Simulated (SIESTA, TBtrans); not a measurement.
# 5 atomic layers of Ge(001), Ge-terminated, between Pt(100) leads (relaxed at zero bias, lead layers held): electron transport

A study of how the conductance of 5 atomic layers of Ge(001), Ge-terminated, between Pt(100) leads (relaxed at zero bias, lead layers held) changes with the level of theory. The current runs along the third cell vector; the first and last atoms are layers of the leads.

Main program and level: SIESTA 5.4.2 and TBtrans 5.4.2; PBE, numerical atomic orbitals (DZP), PseudoDojo norm-conserving files converted to PSML; other levels are named step by step, in the first sound run; inputs show where later runs differ.

## 1. Set-up

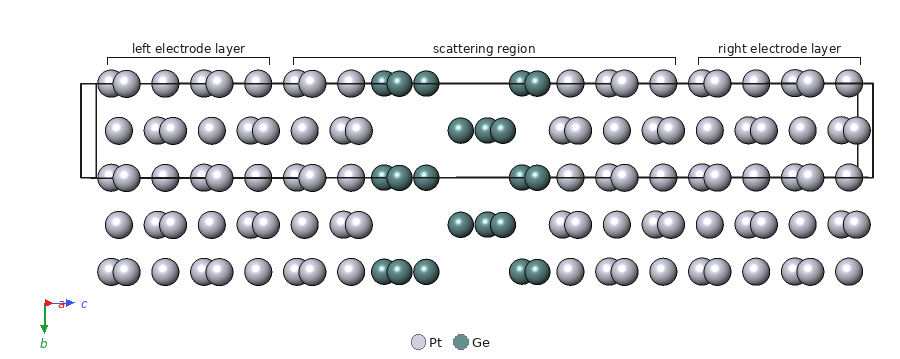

Start, viewed from the side, with the c axis across the page; platinum light grey, germanium teal. 1×2×1 cells are drawn. Some periodic images of atoms are drawn too.

The cell holds 31 atoms: 26 Pt and 5 Ge. Its edges and angles: a = 3.970 Å, b = 3.970 Å, c = 33.192 Å, α = 90.0°, β = 90.0°, γ = 90.0°. Regions: left electrode layer, 8 atoms (8 Pt); scattering region, 15 atoms (10 Pt and 5 Ge); right electrode layer, 8 atoms (8 Pt). The structure's axis is c.

## 2. Relaxing the channel

Contact distances set the coupling to the leads, so they are relaxed before any transport step; the lead layers are held so that they stay copies of the electrode cell.

RELAX.fdf reads:

```
SystemLabel RELAX
NumberOfAtoms 31
NumberOfSpecies 2
%block ChemicalSpeciesLabel
  1 78 Pt
  2 32 Ge
%endblock ChemicalSpeciesLabel
LatticeConstant 1.0 Ang
%block LatticeVectors
  3.970000 0.000000 0.000000
  0.000000 3.970000 0.000000
  0.000000 0.000000 33.192035
%endblock LatticeVectors
AtomicCoordinatesFormat Ang
%block AtomicCoordinatesAndAtomicSpecies
  0.000000 0.000000 0.992500 1
  1.985000 1.985000 0.992500 1
  1.985000 0.000000 2.977500 1
  0.000000 1.985000 2.977500 1
  0.000000 0.000000 4.962500 1
  1.985000 1.985000 4.962500 1
  1.985000 0.000000 6.947500 1
  0.000000 1.985000 6.947500 1
  0.000000 0.000000 8.932500 1
  1.985000 1.985000 8.932500 1
  1.985000 0.000000 10.917500 1
  0.000000 1.985000 10.917500 1
  0.000000 0.000000 12.658010 2
  1.985000 0.000000 14.130764 2
  1.985000 1.985000 15.603517 2
  0.000000 1.985000 17.076271 2
  0.000000 0.000000 18.549025 2
  1.985000 0.000000 20.289535 1
  0.000000 1.985000 20.289535 1
  0.000000 0.000000 22.274535 1
  1.985000 1.985000 22.274535 1
  1.985000 0.000000 24.259535 1
  0.000000 1.985000 24.259535 1
  0.000000 0.000000 26.244535 1
  1.985000 1.985000 26.244535 1
  1.985000 0.000000 28.229535 1
  0.000000 1.985000 28.229535 1
  0.000000 0.000000 30.214535 1
  1.985000 1.985000 30.214535 1
  1.985000 0.000000 32.199535 1
  0.000000 1.985000 32.199535 1
%endblock AtomicCoordinatesAndAtomicSpecies
XC.Functional GGA
XC.Authors PBE
PAO.BasisSize DZP
PAO.EnergyShift 0.01 Ry
PAO.SplitNorm 0.15
Mesh.Cutoff 200 Ry
ElectronicTemperature 1200 K
Spin non-polarized
MaxSCFIterations 100
SCF.MustConverge false
SCF.DM.Tolerance 0.001
SCF.H.Tolerance 0.01 eV
SCF.Mixer.Method Pulay
SCF.Mixer.Weight 0.1
SCF.Mixer.History 8
WriteMullikenPop 1
%block kgrid.MonkhorstPack
  4 0 0 0.0
  0 4 0 0.0
  0 0 1 0.0
%endblock kgrid.MonkhorstPack
Diag.ParallelOverK true
MD.TypeOfRun Broyden
MD.Steps 14
MD.MaxForceTol 0.1 eV/Ang
MD.MaxDispl 0.15 Ang
Geometry.Must.Converge false
WriteForces true
WriteMDXmol true
%block Geometry.Constraints
  atom [1 -- 8]
  atom [24 -- 31]
%endblock Geometry.Constraints
```

Run with:

```
OMP_NUM_THREADS=1 mpirun -n 4 siesta RELAX.fdf > relax.out
```

The log of the run:

```text
[set-up: chosen lines alone; mixer, timer, moment and ruler lines and repeats of a warning are left out throughout]
                           *  WELCOME TO SIESTA  *
reinit: Reading from file RELAX.fdf
reinit: System Label: RELAX
Semicore shell(s) with  8 electrons included in the valence for Pt
Semicore shell(s) with 10 electrons included in the valence for Ge
%block PAO.Basis                 # Define Basis set
# WARNING: This information might be incomplete!
Pt                    5                    # Species label, number of l-shells
 n=5   0   1                         # n, l, Nzeta
   2.496
   1.000
 n=6   0   2                         # n, l, Nzeta
   6.393      4.658
   1.000      1.000
 n=5   1   1                         # n, l, Nzeta
   2.949
   1.000
 n=6   1   1                         # n, l, Nzeta
   6.393
   1.000
 n=5   2   2                         # n, l, Nzeta
   4.859      3.270
   1.000      1.000
Ge                    4                    # Species label, number of l-shells
 n=4   0   2                         # n, l, Nzeta
   5.264      3.748
   1.000      1.000
 n=4   1   2                         # n, l, Nzeta
   6.996      5.083
   1.000      1.000
 n=3   2   1                         # n, l, Nzeta
   2.782
   1.000
 n=4   2   1                         # n, l, Nzeta
   6.996
   1.000
%endblock PAO.Basis
siesta: System type = bulk
initatomlists: Number of atoms, orbitals, and projectors:     31   584   922
redata: Spin configuration                          = none
redata: Mesh Cutoff                                 =   200.0000 Ry
redata: Max. number of SCF Iter                     =      100
Total number of electrons:   538.000000
siesta: k-grid: Number of k-points = 11
  [ 1 -- 8 ]
  [ 24 -- 31 ]
                        Begin Broyden opt. move =      0
Attempting to read DM from file... Failed...
InitMesh: MESH = 36 x 36 x 288 = 373248
InitMesh: Mesh cutoff (required, used) =   200.000   208.075 Ry
[...]
iscf     Eharris(eV)        E_KS(eV)     FreeEng(eV)     dDmax    Ef(eV) dHmax(eV)
   scf:    1  -100241.468031  -103089.116934  -103090.625801  1.008065  0.184778254.004911
   scf:    2   244496.628675     5073.588437     5072.978323 39.510981 -0.043549**********
   scf:    3   -89347.577921  -102395.822338  -102396.490730 39.778903 -1.001444221.067229
   scf:    4  -102202.621769  -104024.426804  -104025.493919  0.866057 -1.112417142.469644
   scf:    5  -104130.488279  -104179.352544  -104180.695698  0.324705 -1.288287109.823819
   scf:    6  -101664.123974  -103832.975563  -103834.218924  0.389970 -1.182540181.125465
   scf:    7  -103751.373193  -103822.083362  -103823.357654  0.102170 -1.255392179.584672
   scf:    8  -104467.778056  -104272.365487  -104273.934051  0.338459 -1.702315 95.257012
   scf:    9  -103281.486976  -104198.100674  -104199.403838  0.261992 -2.193748112.221852
   scf:   10  -103201.344248  -103807.594228  -103808.848735  0.166080 -2.370691176.645842
   scf:   11  -104408.607038  -104497.934735  -104499.365769  0.259933 -2.268856 13.822807
   scf:   12  -104509.208268  -104508.331833  -104509.829575  0.064690 -2.283305  9.061936
[... 171 or more further cycles, with the geometry moves between them ...]
   scf:    6  -104471.898291  -104430.914555  -104432.365383  0.019268 -2.482238 58.303217
   scf:    7  -104537.536148  -104502.318606  -104503.800871  0.060835 -2.474451 18.517951
   scf:    8  -104509.311435  -104506.111917  -104507.599075  0.008640 -2.473141 14.226936
   scf:    9  -104512.041503  -104509.632131  -104511.119909  0.010141 -2.470963  7.389489
   scf:   10  -104511.140249  -104510.922052  -104512.409897  0.009423 -2.468392  0.842046
   scf:   11  -104510.938255  -104510.936358  -104512.424038  0.001360 -2.468143  0.068867
   scf:   12  -104510.934129  -104510.935961  -104512.423397  0.000532 -2.468048  0.211314
   scf:   13  -104510.936765  -104510.936508  -104512.424055  0.000280 -2.468024  0.088463
   scf:   14  -104510.936570  -104510.936555  -104512.424135  0.000124 -2.467990  0.056255
   scf:   15  -104510.936641  -104510.936625  -104512.424220  0.000383 -2.467867  0.016336
   scf:   16  -104510.936635  -104510.936630  -104512.424222  0.000116 -2.467856  0.014096
   scf:   17  -104510.936629  -104510.936631  -104512.424226  0.000131 -2.467848  0.007146
SCF Convergence by DM+H criterion
max |DM_out - DM_in|         :     0.0001314277
max |H_out - H_in|      (eV) :     0.0071459601
SCF cycle converged after 17 iterations
[...]
siesta: E_KS(eV) =          -104510.9366
[...]
Max    0.060493    constrained
[...]
outcoor: Relaxed atomic coordinates (Ang):
[...]
siesta: Final energy (eV):
siesta:  Band Struct. =  -16888.349528
siesta:       Kinetic =   35478.598848
siesta:       Hartree =   60616.537553
siesta:         Edftu =       0.000000
siesta:       Eso     =       0.000000
siesta:    Ext. field =       0.000000
siesta:         Exch. =  -18599.329288
siesta:         Corr. =   -1176.985843
siesta:     Bulk bias =       0.000000
siesta:   Exch.-corr. =  -19776.315131
siesta:  Ion-electron = -159569.348548
siesta:       Ion-ion =  -21260.409353
siesta:       Ekinion =       0.000000
siesta: D3 dispersion =       0.000000
siesta:         Total = -104510.936631
siesta:         Fermi =      -2.467848
siesta: Atomic forces (eV/Ang):
siesta:      1    0.000000    0.000000    0.016660
siesta:      2    0.000000    0.000000   -0.023001
siesta:      3    0.000000    0.000000   -0.018463
siesta:      4   -0.000000    0.000000    0.060072
siesta:      5   -0.000000   -0.000000   -0.024017
siesta:      6   -0.000000   -0.000000    0.100601
siesta:      7   -0.000000    0.000000   -0.294485
siesta:      8   -0.000000    0.000000   -0.514113
siesta:      9    0.000000   -0.000000    0.035736
siesta:     10    0.000000    0.000000    0.034506
siesta:     11    0.000001    0.000000    0.008436
siesta:     12    0.000000   -0.000001   -0.027700
siesta:     13   -0.000000    0.000002    0.009410
siesta:     14   -0.000000   -0.000000   -0.011055
siesta:     15    0.000001    0.000001    0.001214
siesta:     16   -0.000002   -0.000000    0.020294
siesta:     17   -0.000000    0.000001    0.043524
siesta:     18   -0.000000    0.000000    0.060493
siesta:     19   -0.000000   -0.000000    0.026550
siesta:     20   -0.000001   -0.000000    0.020424
siesta:     21    0.000001    0.000001    0.034271
siesta:     22   -0.000000   -0.000001    0.004182
siesta:     23   -0.000000   -0.000000    0.012430
siesta:     24    0.000000    0.000000    0.300451
siesta:     25    0.000000    0.000000    0.175778
siesta:     26   -0.000000   -0.000000   -0.065265
siesta:     27   -0.000000   -0.000000    0.016787
siesta:     28    0.000000    0.000000   -0.024843
siesta:     29   -0.000000    0.000000    0.013840
siesta:     30    0.000000    0.000000    0.022172
siesta:     31   -0.000000    0.000000   -0.004214
siesta: ----------------------------------------
siesta:    Tot   -0.000000    0.000003    0.010674
[...]
WARNING: BASIS_ENTHALPY and BASIS_HARRIS_ENTHALPY files are deprecated. They will be removed in future releases.
[...]
Mulliken Atomic Populations:
Atom #   charge [q] valence [e]  Species
     1    -0.000326   18.000326  Pt
     2     0.000015   17.999985  Pt
     3     0.000900   17.999100  Pt
     4    -0.000200   18.000200  Pt
     5     0.003581   17.996419  Pt
     6     0.001482   17.998518  Pt
     7    -0.009364   18.009364  Pt
     8    -0.005952   18.005952  Pt
     9    -0.026668   18.026668  Pt
    10    -0.127144   18.127144  Pt
    11     0.211900   17.788100  Pt
    12     0.388305   17.611695  Pt
    13    -0.528953   14.528953  Ge
    14     0.098065   13.901935  Ge
    15    -0.010861   14.010861  Ge
    16     0.097607   13.902393  Ge
    17    -0.528133   14.528133  Ge
    18     0.386062   17.613938  Pt
    19     0.209601   17.790399  Pt
    20    -0.022191   18.022191  Pt
    21    -0.122251   18.122251  Pt
    22    -0.006888   18.006888  Pt
    23    -0.011120   18.011120  Pt
    24    -0.000528   18.000528  Pt
    25    -0.002343   18.002343  Pt
    26     0.002072   17.997928  Pt
    27     0.003305   17.996695  Pt
    28    -0.000191   18.000191  Pt
    29     0.000139   17.999861  Pt
    30     0.000061   17.999939  Pt
    31     0.000020   17.999980  Pt
--------------------
 Total     0.000000
[...]
Job completed
Job completed
```

Elapsed: 18 min, on 4 MPI ranks of Arm Neoverse N1, shared host; peak memory 1.2 GiB.

Relaxation path:

| step | energy less that of the first step (eV) |
| --- | --- |
| 1 | 0.0000 |
| 2 | -0.1583 |
| 3 | -0.3327 |
| 4 | -0.3508 |
| 5 | -0.3581 |
| 6 | -0.3754 |
| 7 | -0.3785 |
| 8 | -0.3887 |
| 9 | -0.4011 |

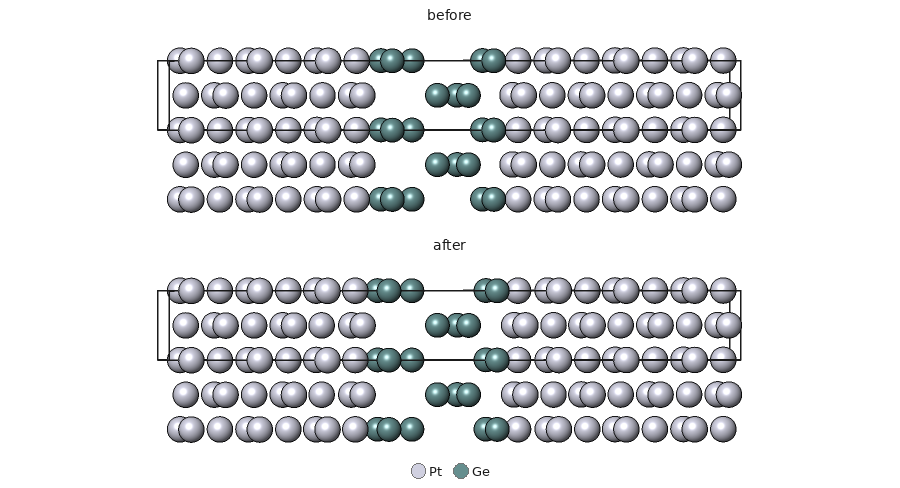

Before and after, at one scale.

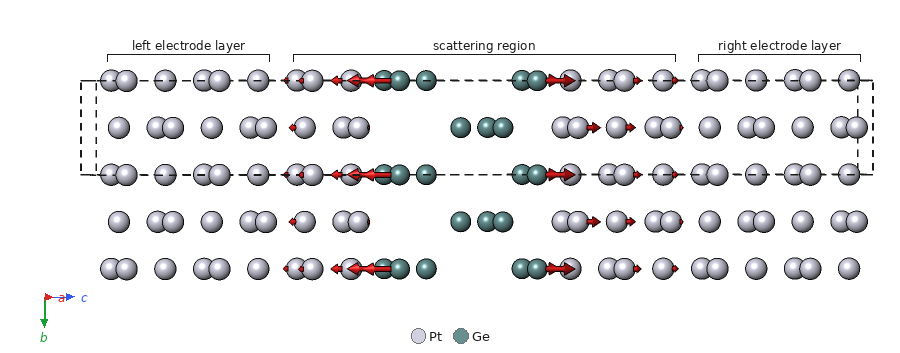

Displacements in the relaxation, exaggerated; the longest in the cell stands for 0.20 Å. 1×2×1 cells are drawn. Some periodic images of atoms are drawn too.

The atoms that moved most (Å):

| atom | dx | dy | dz | length |
| --- | --- | --- | --- | --- |
| Ge17 | 0.000 | 0.000 | 0.201 | 0.201 |
| Ge13 | 0.000 | 0.000 | -0.195 | 0.195 |
| Pt19 | 0.000 | 0.000 | 0.095 | 0.095 |
| Pt11 | 0.000 | 0.000 | -0.081 | 0.081 |
| Pt21 | 0.000 | 0.000 | 0.069 | 0.069 |
| Pt20 | 0.000 | 0.000 | 0.057 | 0.057 |
| Pt10 | 0.000 | 0.000 | -0.049 | 0.049 |
| Pt22 | 0.000 | 0.000 | 0.045 | 0.045 |

The relaxed structure:

```xyz
31
Lattice="3.9700 0.0000 0.0000 0.0000 3.9700 0.0000 0.0000 0.0000 33.1920" Properties=species:S:1:pos:R:3 pbc="T T T"
Pt    0.0000    0.0000    0.9925
Pt    1.9850    1.9850    0.9925
Pt    1.9850    0.0000    2.9775
Pt    0.0000    1.9850    2.9775
Pt    0.0000    0.0000    4.9625
Pt    1.9850    1.9850    4.9625
Pt    1.9850    0.0000    6.9475
Pt    0.0000    1.9850    6.9475
Pt    0.0000    0.0000    8.8969
Pt    1.9850    1.9850    8.8831
Pt    1.9850    0.0000   10.8364
Pt    0.0000    1.9850   10.9324
Ge    0.0000    0.0000   12.4632
Ge    1.9850    0.0000   14.1237
Ge    1.9850    1.9850   15.6049
Ge    0.0000    1.9850   17.0866
Ge    0.0000    0.0000   18.7499
Pt    1.9850    0.0000   20.2856
Pt    0.0000    1.9850   20.3844
Pt    0.0000    0.0000   22.3312
Pt    1.9850    1.9850   22.3434
Pt    1.9850    0.0000   24.3050
Pt    0.0000    1.9850   24.2855
Pt    0.0000    0.0000   26.2445
Pt    1.9850    1.9850   26.2445
Pt    1.9850    0.0000   28.2295
Pt    0.0000    1.9850   28.2295
Pt    0.0000    0.0000   30.2145
Pt    1.9850    1.9850   30.2145
Pt    1.9850    0.0000   32.1995
Pt    0.0000    1.9850   32.1995
```

This step gave:

```
free energy                            : -104512.4242 eV
Fermi energy                           : -2.468 eV
orbitals                               : 584
largest force component on a free atom : 0.06049 eV/Å
geometry steps                         : 10
```

The path lists 9 of the run's 10 geometries; the energy of the last one is missing from the table. From the first geometry to the last the energy changes by -0.408 eV.

## 3. One principal layer of the lead

This step: PBE, numerical atomic orbitals (DZP), PseudoDojo norm-conserving files converted to PSML; periodic bulk run (SIESTA 5.4.2).

System of this step: principal layer of the lead. The cell holds 8 atoms: 8 Pt. Its edges and angles: a = 3.970 Å, b = 3.970 Å, c = 7.940 Å, α = 90.0°, β = 90.0°, γ = 90.0°. The structure's axis is c.

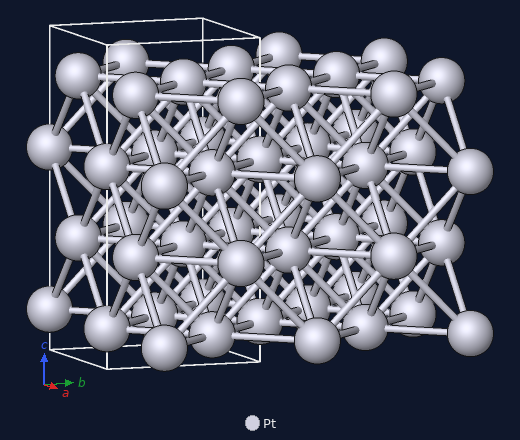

The cell of this step (platinum light grey). 2×2×1 cells are drawn. Some periodic images of atoms are drawn too.

The half-infinite leads enter through self-energies, which come from the Hamiltonian of one bulk principal layer. This run also gives the lead's Fermi level, to which the junction is matched.

ELEC.fdf reads:

```
SystemLabel ELEC
NumberOfAtoms 8
NumberOfSpecies 2
%block ChemicalSpeciesLabel
  1 78 Pt
  2 32 Ge
%endblock ChemicalSpeciesLabel
LatticeConstant 1.0 Ang
%block LatticeVectors
  3.970000 0.000000 0.000000
  0.000000 3.970000 0.000000
  0.000000 0.000000 7.940000
%endblock LatticeVectors
AtomicCoordinatesFormat Ang
%block AtomicCoordinatesAndAtomicSpecies
  0.000000 0.000000 0.992500 1
  1.985000 1.985000 0.992500 1
  1.985000 0.000000 2.977500 1
  0.000000 1.985000 2.977500 1
  0.000000 0.000000 4.962500 1
  1.985000 1.985000 4.962500 1
  1.985000 0.000000 6.947500 1
  0.000000 1.985000 6.947500 1
%endblock AtomicCoordinatesAndAtomicSpecies
XC.Functional GGA
XC.Authors PBE
PAO.BasisSize DZP
PAO.EnergyShift 0.01 Ry
PAO.SplitNorm 0.15
Mesh.Cutoff 300 Ry
ElectronicTemperature 300 K
Spin non-polarized
MaxSCFIterations 200
SCF.MustConverge true
SCF.DM.Tolerance 0.0001
SCF.H.Tolerance 0.001 eV
SCF.Mixer.Method Pulay
SCF.Mixer.Weight 0.05
SCF.Mixer.History 10
WriteMullikenPop 1
%block kgrid.MonkhorstPack
  8 0 0 0.0
  0 8 0 0.0
  0 0 12 0.0
%endblock kgrid.MonkhorstPack
Diag.ParallelOverK true
TS.HS.Save true
TS.DE.Save true
```

Run with:

```
OMP_NUM_THREADS=1 mpirun -n 4 siesta ELEC.fdf > periodic.lead.out
```

The log of the run:

```text
[set-up: chosen lines alone; mixer, timer, moment and ruler lines and repeats of a warning are left out throughout]
                           *  WELCOME TO SIESTA  *
reinit: Reading from file ELEC.fdf
reinit: System Label: ELEC
Semicore shell(s) with  8 electrons included in the valence for Pt
Semicore shell(s) with 10 electrons included in the valence for Ge
%block PAO.Basis                 # Define Basis set
# WARNING: This information might be incomplete!
Pt                    5                    # Species label, number of l-shells
 n=5   0   1                         # n, l, Nzeta
   2.496
   1.000
 n=6   0   2                         # n, l, Nzeta
   6.393      4.658
   1.000      1.000
 n=5   1   1                         # n, l, Nzeta
   2.949
   1.000
 n=6   1   1                         # n, l, Nzeta
   6.393
   1.000
 n=5   2   2                         # n, l, Nzeta
   4.859      3.270
   1.000      1.000
Ge                    4                    # Species label, number of l-shells
 n=4   0   2                         # n, l, Nzeta
   5.264      3.748
   1.000      1.000
 n=4   1   2                         # n, l, Nzeta
   6.996      5.083
   1.000      1.000
 n=3   2   1                         # n, l, Nzeta
   2.782
   1.000
 n=4   2   1                         # n, l, Nzeta
   6.996
   1.000
%endblock PAO.Basis
siesta: System type = bulk
initatomlists: Number of atoms, orbitals, and projectors:      8   152   256
redata: Spin configuration                          = none
redata: Mesh Cutoff                                 =   300.0000 Ry
redata: Max. number of SCF Iter                     =      200
Total number of electrons:   144.000000
siesta: k-grid: Number of k-points = 424
Attempting to read DM from file... Failed...
InitMesh: MESH = 48 x 48 x 90 = 207360
InitMesh: Mesh cutoff (required, used) =   300.000   355.096 Ry
[...]
iscf     Eharris(eV)        E_KS(eV)     FreeEng(eV)     dDmax    Ef(eV) dHmax(eV)
   scf:    1   -28371.127373   -28402.120645   -28402.149347  1.024533  0.466691  9.488851
   scf:    2   -28409.007988   -28405.614736   -28405.644278  0.077536  0.211273  8.510720
   scf:    3   -28426.274392   -28419.865586   -28419.902505  0.588561 -2.044163  0.101860
   scf:    4   -28419.871325   -28419.872344   -28419.909075  0.014690 -1.982768  0.155258
   scf:    5   -28419.874592   -28419.873744   -28419.911260  0.011533 -2.054573  0.011317
   scf:    6   -28419.873745   -28419.873745   -28419.911264  0.000118 -2.055221  0.009503
   scf:    7   -28419.873738   -28419.873744   -28419.911273  0.000676 -2.060501  0.000355
mix: Pulay -- inversion failed, > SVD [rank/size] 3 / 6
   scf:    8   -28419.873744   -28419.873744   -28419.911273  0.000019 -2.060435  0.000077
SCF Convergence by DM+H criterion
max |DM_out - DM_in|         :     0.0000192685
max |H_out - H_in|      (eV) :     0.0000774598
SCF cycle converged after 8 iterations
[...]
siesta: E_KS(eV) =           -28419.8737
[...]
Max    0.005025    constrained
[...]
siesta: Final energy (eV):
siesta:  Band Struct. =   -4672.665857
siesta:       Kinetic =    8100.713363
siesta:       Hartree =    4254.473955
siesta:         Edftu =       0.000000
siesta:       Eso     =       0.000000
siesta:    Ext. field =       0.000000
siesta:         Exch. =   -4855.865259
siesta:         Corr. =    -313.940213
siesta:     Bulk bias =       0.000000
siesta:   Exch.-corr. =   -5169.805471
siesta:  Ion-electron =  -17576.542011
siesta:       Ion-ion =  -18028.713579
siesta:       Ekinion =       0.000000
siesta: D3 dispersion =       0.000000
siesta:         Total =  -28419.873744
siesta:         Fermi =      -2.060435
[...]
WARNING: BASIS_ENTHALPY and BASIS_HARRIS_ENTHALPY files are deprecated. They will be removed in future releases.
[...]
Mulliken Atomic Populations:
Atom #   charge [q] valence [e]  Species
     1     0.000000   18.000000  Pt
     2    -0.000000   18.000000  Pt
     3     0.000000   18.000000  Pt
     4    -0.000000   18.000000  Pt
     5     0.000000   18.000000  Pt
     6    -0.000000   18.000000  Pt
     7     0.000000   18.000000  Pt
     8    -0.000000   18.000000  Pt
--------------------
 Total     0.000000
[...]
Job completed
Job completed
```

Wall time 41 s (4 MPI ranks); peak memory 0.79 GiB.

This step gave:

```yaml
free_energy: -28419.9113 eV
fermi_energy: -2.060 eV
orbitals: 152
largest_coupling_past_the_next_principal_layer: 0 eV
```

SIESTA lists orbital radii in bohr. The longest on the lead's atoms, 6.39 bohr, is 3.38 Å, so two such orbitals overlap up to 6.77 Å; the nearest atoms of layers two apart are 10.12 Å apart. The projectors of the pseudopotentials let the Hamiltonian reach a little farther than the overlap.

A principal layer may touch only the next one. The stored Hamiltonian has no element past the next layer.

(Part 1 of 3 ends here.)

[Logs are printed without paths, hosts, clocks, repeated set-up lines and the standing remarks that a program may print on its own settings, such as how far it seeks lower states.]

[Hosts, paths, dates, database ids (printed as entryN), source tags and the programs' standing remarks are cut or masked in the printed files.]

[The hand estimate by Mott's formula is printed only where it lies within 25 % of the full integral.]
